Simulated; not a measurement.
System: Ba₂HfTiO₆, space group Pmm2 (No. 25) (cell built by us, not taken from a database).

Structure:
```xyz
10
Lattice="4.0993 0.0000 0.0000 0.0000 8.1116 0.0000 0.0000 0.0000 4.1577" Properties=species:S:1:pos:R:3 pbc="T T T"
Ba    2.0497    2.0938    1.7395
Hf    0.0000    0.0000    3.8522
O     2.0497    0.0000    3.8606
O     0.0000    2.1094    3.9014
O     0.0000    0.0000    1.7852
Ba    2.0497    6.0178    1.7395
Ti    0.0000    4.0558    3.7138
O     2.0497    4.0558    3.8765
O     0.0000    6.0023    3.9014
O     0.0000    4.0558    1.8978
```

Calculation: Born effective charges by linear response at the zone centre, in units of the proton charge, Cartesian axes of the given cell; DFT, r2SCAN, plane waves, PAW. Level: r2SCAN, no spin polarisation.

periodic directions 3; potentials PAW; wave cutoff 500 eV; k mesh 6×4×6.

Describe the result: the mean Born effective charge of each atom. The cases: Ba 1; Hf; O 1; O 2; O 3; Ba 2; Ti; O 4; O 5; O 6.

The largest in size is that of Hf, 6.08 e, and the charges add up to 0.00 e. O 4 is the most anisotropic: its diagonal components run from −5.04 to −1.86 e.

```
atom  mean Born effective charge (e)  Born charge xx (e)  Born charge zz (e)
Ba 1                            2.74               2.711               2.795
  Hf                            6.08               5.952               5.807
 O 1                           -2.95              -4.673              -1.971
 O 2                           -2.96              -2.029              -1.915
 O 3                           -2.90              -1.980              -4.506
Ba 2                            2.74               2.711               2.795
  Ti                            5.80               6.356               5.082
 O 4                           -2.96              -5.038              -1.982
 O 5                           -2.96              -2.029              -1.915
 O 6                           -2.62              -1.981              -4.191
```

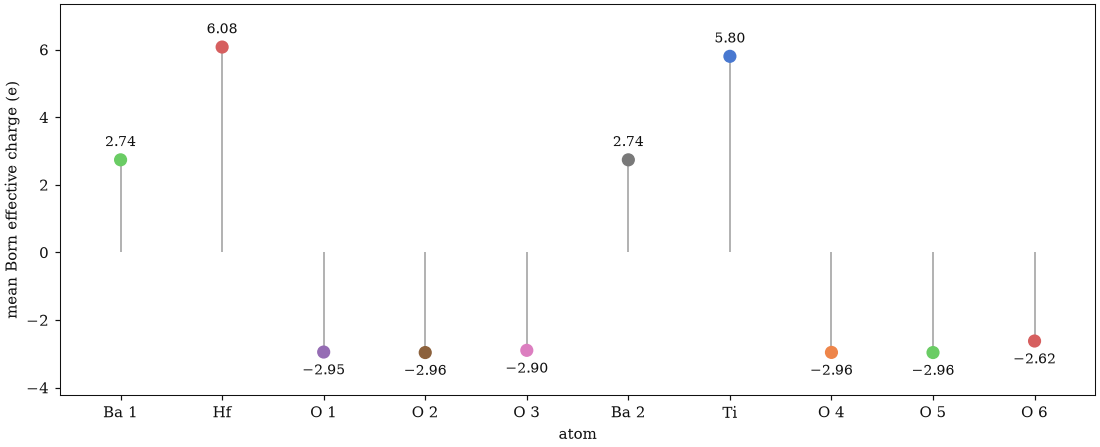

The run behind this (10 atoms in its input) took 4.2 min of wall time on 4 threads of AMD EPYC 7R43 (Zen 3), with a peak memory of 4.2 GiB. Launch command: `dft run input.yaml --threads 4 --pin off --max-ram 6451MiB --backend cpu --events-out ev --progress --plain --runs-dir out`. The host was shared, and the program was a development build.
